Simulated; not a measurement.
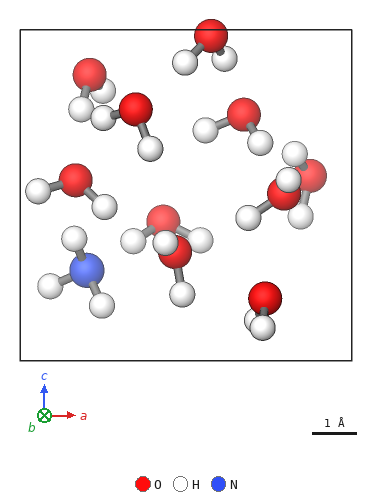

Starting frame of a dynamics run of a periodic cell with 10 H2O + 1 NH3 at 0.743 g/cm³. Style: ball-and-stick. Shown: the simulation cell, along the b axis.

Theory: DFT PBE-D3(BJ), scalar-relativistic, plane waves, PAW.

Input
```yaml
accuracy: low
crystal:
  lattice:
    - [7.609936, 0.0, 0.0]
    - [0.0, 7.609936, 0.0]
    - [0.0, 0.0, 7.609936]
  atoms:
    - { symbol: O, position: [0.34426771, 0.0888539, 0.75539793] }
    - { symbol: H, position: [0.24662278, 0.16784334, 0.72956322] }
    - { symbol: H, position: [0.38826879, 0.05465586, 0.63644895] }
    - { symbol: O, position: [0.57184003, 0.29267433, 0.97747341] }
    - { symbol: H, position: [0.61238128, 0.3947573, 0.90843326] }
    - { symbol: H, position: [0.4933231, 0.22703705, 0.89671436] }
    - { symbol: O, position: [0.73521901, 0.99065305, 0.18428387] }
    - { symbol: H, position: [0.71036474, 1.09923264, 0.1181631] }
    - { symbol: H, position: [0.72749487, 0.89855845, 0.09591545] }
    - { symbol: O, position: [0.67077335, 0.59531129, 0.73942565] }
    - { symbol: H, position: [0.55524624, 0.62340502, 0.69220784] }
    - { symbol: H, position: [0.72032012, 0.50870166, 0.65433081] }
    - { symbol: O, position: [0.42757616, 0.00535083, 0.41642229] }
    - { symbol: H, position: [0.33687882, -0.07752984, 0.35737459] }
    - { symbol: H, position: [0.53948985, -0.02371315, 0.36011125] }
    - { symbol: O, position: [-0.12965245, 0.98436275, 0.55475692] }
    - { symbol: H, position: [-0.1577739, 0.95878954, 0.43206021] }
    - { symbol: H, position: [-0.17548956, 0.88441885, 0.62073048] }
    - { symbol: O, position: [0.46290281, 0.34937246, 0.32481994] }
    - { symbol: H, position: [0.43422118, 0.22465976, 0.3522232] }
    - { symbol: H, position: [0.4847414, 0.34895504, 0.19651856] }
    - { symbol: O, position: [0.20519521, 0.72909887, 0.85981929] }
    - { symbol: H, position: [0.24523464, 0.84186641, 0.81169935] }
    - { symbol: H, position: [0.17983686, 0.65625994, 0.75576611] }
    - { symbol: O, position: [0.16280965, 0.47800133, 0.54131811] }
    - { symbol: H, position: [0.25004873, 0.42341742, 0.46060223] }
    - { symbol: H, position: [0.04969747, 0.42232028, 0.50815992] }
    - { symbol: O, position: [0.79220795, 0.34920259, 0.50131777] }
    - { symbol: H, position: [0.80593775, 0.22710718, 0.54209441] }
    - { symbol: H, position: [0.68434684, 0.34981092, 0.4277721] }
    - { symbol: "N", position: [0.19675542, 0.78572599, 0.26940522] }
    - { symbol: H, position: [0.24216642, 0.71281071, 0.16284027] }
    - { symbol: H, position: [0.15863473, 0.69627409, 0.36471678] }
    - { symbol: H, position: [0.0862588, 0.84849405, 0.22133864] }
basis:
  ecutwfc: 420.0
kpoints:
  mp_grid: { grid: [1, 1, 1] }
hamiltonian:
  xc: pbe
  dispersion: d3bj
scf:
  occupations: { method: fermi_dirac, width: 0.02 }
  lower_state_search: "off"
md:
  timestep: 0.5
  n_steps: 300
  ensemble: nvt_langevin
  temperature: 1500.0
  initial_velocities: maxwell_boltzmann
  seed: 272825
  friction: 0.02
```

Run as
```bash
dft run input.yaml --threads 1 --pin off --max-ram 3072MiB --backend cpu --events-out ev --progress --plain --runs-dir out
```

Q: What does the trajectory do?

A: Over the second half the temperature averages 1278 K (spread ±99 K). The potential energy still changes at the end, so equilibrium isn't shown. The potential energy in the second half lies on average 162 meV per atom above the first frame. In the second half of the run the atoms are, in the root-mean-square, this far from where they began (common drift taken out): H 1.28 Å, O 1.00 Å, N 0.65 Å. The heavy atoms stay within a fraction of a molecule's size of their starting places; so short a run doesn't tell a liquid from a solid.

Along the run (each row but the first and the last is the mean over the interval that it begins):

```
time (fs)  potential energy (meV/atom)  T (K)
      0.0                          0.0   1456
     25.0                        151.1   1366
     50.0                        165.6   1404
     75.0                        146.1   1225
    100.0                        152.6   1274
    125.0                        185.4   1333
    150.0                        186.8   1475
```

The paths of the atoms:

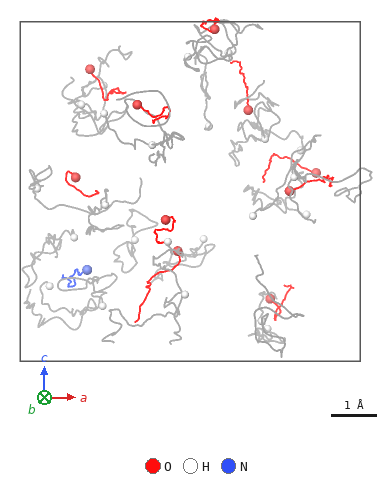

Limits of the set-up: the program's low-accuracy preset was used; the periodic images lie only 7.6 Å apart, so the values are limited by the cell's size.

Cost: 14 min on 1 thread of Arm Neoverse V1, with other jobs on the host, peak memory 0.45 GiB.
